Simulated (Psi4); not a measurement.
**CH₉NSi₂: single-point calculation**

The run: single-point calculation of CH₉NSi₂, SMILES C[SiH2]N[SiH3]. Method and program: B3LYP/aug-cc-pVDZ, RKS (Psi4 1.11).

The geometry comes from this level: PBE0-D4/def2-TZVP.

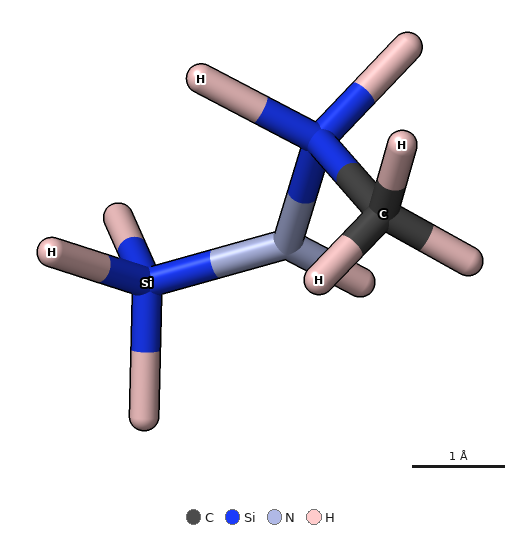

**Figure 1.** The structure as given in the input (stick view, seen at a tilt).

Summary:

| quantity | value |
| --- | --- |
| outcome | converged |
| total energy | −677.347158 hartree |
| basis functions | 181 |
| HOMO | −7.05 eV |
| LUMO | −0.50 eV |
| dipole moment | 1.20 D |
| hardware | 1 thread of Intel Xeon (Sapphire Rapids), 16 GiB of memory available, shared host |
| wall time | 46 s |
| peak memory | 1.1 GiB |

The input (run.py):
```python
import psi4

psi4.set_memory('1600 MB')
psi4.set_num_threads(1)
psi4.set_output_file('output.dat', False)

m = psi4.geometry("""
C      0.548000     2.005600    -0.681400
Si    -0.416900     0.418300    -0.851600
N      0.330700    -0.910900    -0.035400
Si    -0.254700    -1.802600     1.318600
H      0.048800     2.818700    -1.215900
H      0.644700     2.292400     0.368400
H      1.553200     1.899700    -1.098200
H     -0.565400     0.112100    -2.303700
H     -1.769200     0.566800    -0.250900
H      1.189600    -1.253400    -0.443100
H     -1.238600    -0.954600     2.037800
H      0.874300    -2.146100     2.226000
H     -0.924100    -3.080700     0.944100
units angstrom
symmetry c1
""")

psi4.set_options(dict(basis='aug-cc-pVDZ', scf_type='df', damping_percentage=30))

e, wfn = psi4.energy('b3lyp', molecule=m, return_wfn=True)
print(f'total energy {e:.8f} hartree = {e * 27.211386:.5f} eV')
```

Launch command:
```bash
python run.py
```

Log:
```
Psi4 1.11 release

   => Loading Basis Set <=

    Name: AUG-CC-PVDZ
    Role: ORBITAL
    Keyword: BASIS

         ---------------------------------------------------------
                                   SCF
                              RKS Reference
                        1 Threads,   1525 MiB Core
         ---------------------------------------------------------

  ==> Geometry <==

    Molecular point group: c1
    Full point group: C1

    Geometry (in Angstrom), charge = 0, multiplicity = 1:

       Center              X                  Y                   Z               Mass
    ------------   -----------------  -----------------  -----------------  -----------------
         C            0.633366079746     2.303969272604    -0.732585555462    12.000000000000
         SI          -0.331533920254     0.716669272604    -0.902785555462    27.976926534650
         N            0.416066079746    -0.612530727396    -0.086585555462    14.003074004430
         SI          -0.169333920254    -1.504230727396     1.267414444538    27.976926534650
         H            0.134166079746     3.117069272604    -1.267085555462     1.007825032230
         H            0.730066079746     2.590769272604     0.317214444538     1.007825032230
         H            1.638566079746     2.198069272604    -1.149385555462     1.007825032230
         H           -0.480033920254     0.410469272604    -2.354885555462     1.007825032230
         H           -1.683833920254     0.865169272604    -0.302085555462     1.007825032230
         H            1.274966079746    -0.955030727396    -0.494285555462     1.007825032230
         H           -1.153233920254    -0.656230727396     1.986614444538     1.007825032230
         H            0.959666079746    -1.847730727396     2.174814444538     1.007825032230
         H           -0.838733920254    -2.782330727396     0.892914444538     1.007825032230

  Running in c1 symmetry.

  Rotational constants: A =      0.38746  B =      0.06272  C =      0.06007 [cm^-1]
  Rotational constants: A =  11615.67381  B =   1880.28540  C =   1800.75087 [MHz]
  Nuclear repulsion =  223.208070059514398

  Charge       = 0
  Multiplicity = 1
  Electrons    = 50
  Nalpha       = 25
  Nbeta        = 25

  ==> Algorithm <==

  SCF Algorithm Type is DF.
  DIIS enabled.
  MOM disabled.
  Fractional occupation disabled.
  Guess Type is SAD.
  Energy threshold   = 1.00e-06
  Density threshold  = 1.00e-06
  Integral threshold = 1.00e-12

  ==> Primary Basis <==

  Basis Set: AUG-CC-PVDZ
    Blend: AUG-CC-PVDZ
    Number of shells: 85
    Number of basis functions: 181
    Number of Cartesian functions: 189
    Spherical Harmonics?: true
    Max angular momentum: 2

  ==> DFT Potential <==

   => LibXC <=

    Version 7.1.2

   => Composite Functional: B3LYP <=

    B3LYP Hyb-GGA Exchange-Correlation Functional

    Deriv               =              1
    GGA                 =           TRUE
    Meta                =          FALSE

    Exchange Hybrid     =           TRUE
    MP2 Hybrid          =          FALSE

   => Exchange Functionals <=

    0.0800   Slater exchange
    0.7200         Becke 88

   => Exact (HF) Exchange <=

    0.2000               HF

   => Correlation Functionals <=

    0.1900   Vosko, Wilk & Nusair (VWN5_RPA)
    0.8100   Lee, Yang & Parr

   => LibXC Density Thresholds  <==

    XC_HYB_GGA_XC_B3LYP:  1.00E-15

   => Molecular Quadrature <=

    Radial Scheme          =       TREUTLER
    Pruning Scheme         =           NONE
    Nuclear Scheme         =       TREUTLER

    Blocking Scheme        =         OCTREE
    BS radius alpha        =              1
    Pruning alpha          =              1
    Radial Points          =             75
    Spherical Points       =            302
    Total Points           =         281136
    Total Blocks           =           2125
    Max Points             =            256
    Max Functions          =            181
    Weights Tolerance      =       1.00E-15

   => Loading Basis Set <=

    Name: (AUG-CC-PVDZ AUX)
    Role: JKFIT
    Keyword: DF_BASIS_SCF

  ==> Integral Setup <==

  DFHelper Memory: AOs need 0.182 GiB; user supplied 0.182 GiB.
  SCF_SUBTYPE=INCORE selected. In-core MEM_DF algorithm will be used.
  Using in-core AOs.

  ==> MemDFJK: Density-Fitted J/K Matrices <==

    J tasked:                   Yes
    K tasked:                   Yes
    wK tasked:                   No
    Memory [MiB]:               186
    Algorithm:                 Core
    Schwarz Cutoff:           1E-12
    Mask sparsity (%):       0.8425
    Fitting Condition:        1E-10

   => Auxiliary Basis Set <=

  Basis Set: (AUG-CC-PVDZ AUX)
    Blend: AUG-CC-PVDZ-JKFIT
    Number of shells: 244
    Number of basis functions: 716
    Number of Cartesian functions: 817
    Spherical Harmonics?: true
    Max angular momentum: 3

  Cached 50.0% of DFT collocation blocks in 0.655 [GiB].

  Minimum eigenvalue in the overlap matrix is 1.8688186831E-04.
  Reciprocal condition number of the overlap matrix is 1.4620413764E-05.
    Using symmetric orthogonalization.

  ==> Pre-Iterations <==

  SCF Guess: Superposition of Atomic Densities via on-the-fly atomic UHF (no occupation information).

   -------------------------
    Irrep   Nso     Nmo
   -------------------------
     A        181     181
   -------------------------
    Total     181     181
   -------------------------

  ==> Iterations <==

                           Total Energy        Delta E     RMS |[F,P]|

   @DF-RKS iter SAD:  -676.67664172772015   -6.76677e+02   0.00000e+00
   @DF-RKS iter   1:  -676.73084326114520   -5.42015e-02   6.23739e-03 ADIIS/DIIS
   @DF-RKS iter   2:  -675.54584376052185    1.18500e+00   9.52087e-03 ADIIS/DIIS/DAMP=30%
   @DF-RKS iter   3:  -673.66356700626375    1.88228e+00   1.35367e-03 ADIIS/DIIS/DAMP=30%
   @DF-RKS iter   4:  -676.75420926523873   -3.09064e+00   1.84972e-03 ADIIS/DIIS/DAMP=30%
   @DF-RKS iter   5:  -677.09715416058896   -3.42945e-01   1.08223e-03 ADIIS/DIIS/DAMP=30%
   @DF-RKS iter   6:  -677.13100120216041   -3.38470e-02   6.42625e-04 ADIIS/DIIS/DAMP=30%
   @DF-RKS iter   7:  -677.19195547564959   -6.09543e-02   3.13830e-04 ADIIS/DIIS/DAMP=30%
   @DF-RKS iter   8:  -677.28046151358512   -8.85060e-02   2.05025e-04 ADIIS/DIIS/DAMP=30%
   @DF-RKS iter   9:  -677.30555921810526   -2.50977e-02   1.15247e-04 ADIIS/DIIS/DAMP=30%
   @DF-RKS iter  10:  -677.32055438978853   -1.49952e-02   6.04655e-05 DIIS/DAMP=30%
   @DF-RKS iter  11:  -677.32965160045512   -9.09721e-03   2.31832e-05 DIIS/DAMP=30%
   @DF-RKS iter  12:  -677.34156924175909   -1.19176e-02   1.77155e-05 DIIS/DAMP=30%
   @DF-RKS iter  13:  -677.34303594574556   -1.46670e-03   8.55743e-06 DIIS/DAMP=30%
   @DF-RKS iter  14:  -677.34468157658534   -1.64563e-03   2.92558e-06 DIIS/DAMP=30%
   @DF-RKS iter  15:  -677.34600249779191   -1.32092e-03   4.08839e-07 DIIS/DAMP=30%
   @DF-RKS iter  16:  -677.34717190768890   -1.16941e-03   1.02906e-06 DIIS/DAMP=30%
   @DF-RKS iter  17:  -677.34698239914462    1.89509e-04   3.17999e-07 DIIS/DAMP=30%
   @DF-RKS iter  18:  -677.34709314492522   -1.10746e-04   1.80511e-07 DIIS/DAMP=30%
   @DF-RKS iter  19:  -677.34714470335939   -5.15584e-05   1.34462e-07 DIIS/DAMP=30%
   @DF-RKS iter  20:  -677.34715793920407   -1.32358e-05   9.93364e-08 DIIS/DAMP=30%
   @DF-RKS iter  21:  -677.34715830093273   -3.61729e-07   5.64269e-08 DIIS/DAMP=30%
  Energy and wave function converged.

  ==> Post-Iterations <==

   Electrons on quadrature grid:
      Ntotal   =   49.9999574437 ; deviation = -4.256e-05

    Orbital Energies [Eh]
    ---------------------

    Doubly Occupied:

       1A    -66.153012     2A    -66.150726     3A    -14.308059
       4A    -10.169115     5A     -5.296175     6A     -5.293223
       7A     -3.655588     8A     -3.654461     9A     -3.653971
      10A     -3.652854    11A     -3.651599    12A     -3.650837
      13A     -0.850302    14A     -0.703714    15A     -0.549136
      16A     -0.529659    17A     -0.443223    18A     -0.415748
      19A     -0.410919    20A     -0.375336    21A     -0.364567
      22A     -0.343504    23A     -0.332408    24A     -0.326858
      25A     -0.259043

    Virtual:

      26A     -0.018220    27A     -0.003462    28A      0.001709
      29A      0.012180    30A      0.018252    31A      0.024538
      32A      0.031042    33A      0.034391    34A      0.036502
      35A      0.044853    36A      0.049330    37A      0.052791
      38A      0.053872    39A      0.067009    40A      0.073090
      41A      0.082034    42A      0.091320    43A      0.093768
      44A      0.099709    45A      0.108719    46A      0.110011
      47A      0.113378    48A      0.118673    49A      0.120350
      50A      0.126519    51A      0.130129    52A      0.132227
      53A      0.133693    54A      0.145230    55A      0.150381
      56A      0.157070    57A      0.160891    58A      0.183978
      59A      0.197014    60A      0.200333    61A      0.220379
      62A      0.234599    63A      0.240055    64A      0.254634
      65A      0.260104    66A      0.276374    67A      0.292378
      68A      0.305659    69A      0.315251    70A      0.321111
      71A      0.326110    72A      0.329607    73A      0.336617
      74A      0.350798    75A      0.358972    76A      0.363276
      77A      0.365959    78A      0.375317    79A      0.387670
      80A      0.389264    81A      0.391418    82A      0.401499
      83A      0.411853    84A      0.427899    85A      0.430357
      86A      0.434892    87A      0.438720    88A      0.446506
      89A      0.453292    90A      0.457968    91A      0.473702
      92A      0.482648    93A      0.490604    94A      0.511005
      95A      0.522670    96A      0.528030    97A      0.536047
      98A      0.545826    99A      0.553069   100A      0.569843
     101A      0.578103   102A      0.592741   103A      0.596217
     104A      0.599279   105A      0.620469   106A      0.622871
     107A      0.651776   108A      0.653717   109A      0.668180
     110A      0.690411   111A      0.697667   112A      0.705870
     113A      0.732683   114A      0.750691   115A      0.772632
     116A      0.790121   117A      0.823044   118A      0.841003
     119A      0.855248   120A      0.863879   121A      0.872457
     122A      0.893587   123A      0.906233   124A      0.924160
     125A      0.938498   126A      0.952031   127A      0.974913
     128A      1.011702   129A      1.031190   130A      1.105173
     131A      1.111571   132A      1.152415   133A      1.176834
     134A      1.195823   135A      1.200669   136A      1.220244
     137A      1.256256   138A      1.292255   139A      1.322344
     140A      1.352189   141A      1.552825   142A      1.569440
     143A      1.592711   144A      1.641890   145A      1.676644
     146A      1.701302   147A      1.714315   148A      1.719072
     149A      1.763544   150A      1.776422   151A      1.782346
     152A      1.820399   153A      1.834982   154A      1.844926
     155A      1.859487   156A      1.887382   157A      1.902877
     158A      1.919675   159A      1.930254   160A      1.937074
     161A      1.950939   162A      1.958769   163A      2.003081
     164A      2.038199   165A      2.069372   166A      2.128249
     167A      2.156157   168A      2.165171   169A      2.172076
     170A      2.219671   171A      2.254991   172A      2.289246
     173A      2.311048   174A      2.414713   175A      2.455440
     176A      2.491786   177A      2.503841   178A      2.529684
     179A      2.642705   180A      2.665939   181A      3.066329

    Final Occupation by Irrep:
              A
    DOCC [    25 ]
    NA   [    25 ]
    NB   [    25 ]

  @DF-RKS Final Energy:  -677.34715830093273

   => Energetics <=

    Nuclear Repulsion Energy =            223.2080700595143981
    One-Electron Energy =               -1377.5124297822612789
    Two-Electron Energy =                 523.4608737857544156
    DFT Exchange-Correlation Energy =     -46.5036723639401757
    Empirical Dispersion Energy =           0.0000000000000000
    VV10 Nonlocal Energy =                  0.0000000000000000
    Total Energy =                       -677.3471583009327333

Computation Completed

Properties will be evaluated at   0.000000,   0.000000,   0.000000 [a0]

Properties computed using the SCF density matrix

 Multipole Moments:

 ------------------------------------------------------------------------------------
     Multipole            Electronic (a.u.)      Nuclear  (a.u.)        Total (a.u.)
 ------------------------------------------------------------------------------------

 L = 1.  Multiply by 2.5417464519 to convert [e a0] to [Debye]
 Dipole X            :         -0.1171573            0.5330993            0.4159419
 Dipole Y            :         -2.5817759            2.7409790            0.1592031
 Dipole Z            :          0.0184212           -0.1757025           -0.1572813
 Magnitude           :                                                    0.4723248

 ------------------------------------------------------------------------------------

	total time  =         45 seconds =       0.75 minutes
```

Standard output:
```
total energy -677.34715830 hartree = -18431.55498 eV
```

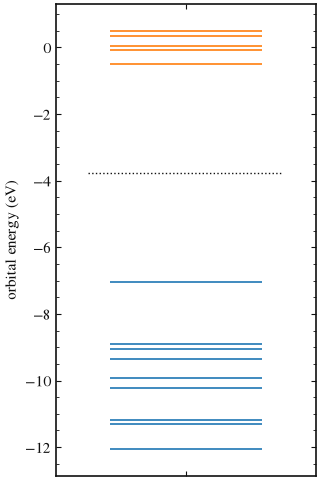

**Figure 2.** Orbital energies near the frontier; the dotted line parts filled from empty levels, and levels within 0.02 eV of each other stand side by side. Highest filled −7.05 eV, lowest empty −0.50 eV, 6.55 eV apart.
